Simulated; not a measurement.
# Zn2SnN2: one candidate of a structure search

Where does this trial cell of Zn2SnN2 go when cell and atoms are let free?

Computed with an electronic-structure code (DFT PBE, scalar-relativistic, plane waves, PAW, unless a step's input says otherwise).

## (1) The system as given

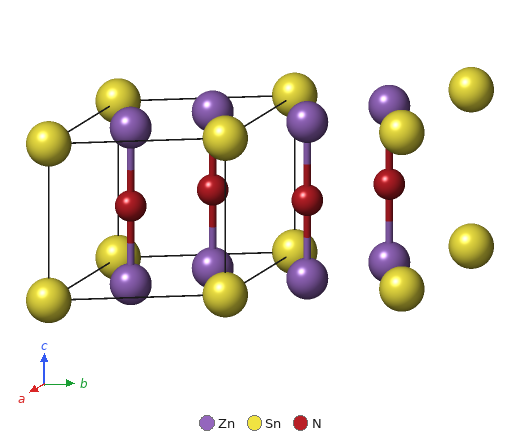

Start, viewed slightly off an axis; zinc purple, tin yellow, nitrogen red. 1×2×1 cells are drawn. Atoms on the faces are drawn again on the opposite ones.

As a file:

```
Zn Sn N
1.0
     4.55539    0.00000    0.00000
    -2.27770    3.94508    0.00000
     0.00000    0.00000    4.15170
Zn Sn N
2 1 2
Cartesian
  0.0000 2.6301 0.0000
  2.2777 1.3150 0.0000
  0.0000 0.0000 0.0000
  0.0000 2.6301 2.0759
  2.2777 1.3150 2.0759
```

The cell is invented: random cell by space group and Wyckoff sites (P6/mmm, No. 191). The dimensions are guesses.

## (2) Probe: one point on a coarse mesh

Contents of input.yaml:

```yaml
crystal:
  lattice:
    - [4.5553906, 0.0, 0.0]
    - [-2.2776953, 3.94508398, 0.0]
    - [0.0, 0.0, 4.15170456]
  atoms:
    - { symbol: Zn, position: [0.33333333, 0.66666667, 0.0] }
    - { symbol: Zn, position: [0.66666667, 0.33333333, 0.0] }
    - { symbol: Sn, position: [0.0, 0.0, 0.0] }
    - { symbol: "N", position: [0.33333333, 0.66666667, 0.5] }
    - { symbol: "N", position: [0.66666667, 0.33333333, 0.5] }
basis:
  ecutwfc: 420
kpoints:
  mp_grid: { grid: [6, 6, 4] }
hamiltonian:
  xc: pbe
scf:
  occupations: { method: gaussian, width: 0.1 }
  lower_state_search: "off"
output:
  forces: true
  stress: true
  eigenvalues: true
```

Started as:

```
$ dft run input.yaml --threads 1 --pin off --max-ram 2560MiB --backend cpu --events-out ev --progress --plain --runs-dir out
```

Output, shortened:

```text
[...]
SCF converged after 9 iterations
Free energy (F): -13422.530525 eV
[...]
E sigma→0 (E₀):  -13422.516825 eV
Entropy (-TS):   -0.027398 eV (-5.480 meV/atom)
Fermi energy:    9.239004 eV
[...]
--- Forces (eV/Å), atoms counted from 1 ---
  atom   1  Zn     0.00000000     0.00000000     0.00000000
  atom   2  Zn     0.00000000    -0.00000000     0.00000000
  atom   3  Sn     0.00000000    -0.00000000     0.00000000
  atom   4  N      0.00000000    -0.00000000     0.00000000
  atom   5  N     -0.00000000     0.00000000     0.00000000
[...]
--- Stress (GPa, compression-positive) ---
       13.158988       0.000000       0.000000
        0.000000      13.158988       0.000000
        0.000000       0.000000     -15.845648
  P = ⅓ Tr σ = 3.4908 GPa (34.908 kbar)
--- Band table (eV; the first three rows and the last of 21) ---
  k-point 0: bands = ["-12.4693", "-12.3714", "-12.3714", "-12.3483", "-12.3483", "-5.2781", "-3.1280", "-0.2161", "1.5695", "1.5695", "1.7291", "1.7291", "1.9464", "1.9464", "2.2660", "2.2660", "2.9020", "3.5992", "4.8629", "6.4727", "6.4727", "7.1926", "8.0633", "8.0633", "10.4495", [...]
[...]
```

Wall time 3.5 s (1 thread of Intel Xeon Platinum 8259CL at 2.50GHz (Skylake/Cascade Lake), shared host); peak memory 0.42 GiB.

The probe gives pressure 3.5 GPa, largest force 0.00 eV/Å, gap on this mesh none (metal). A cheap, loose relaxation comes first.

[end of part 1 of 3]
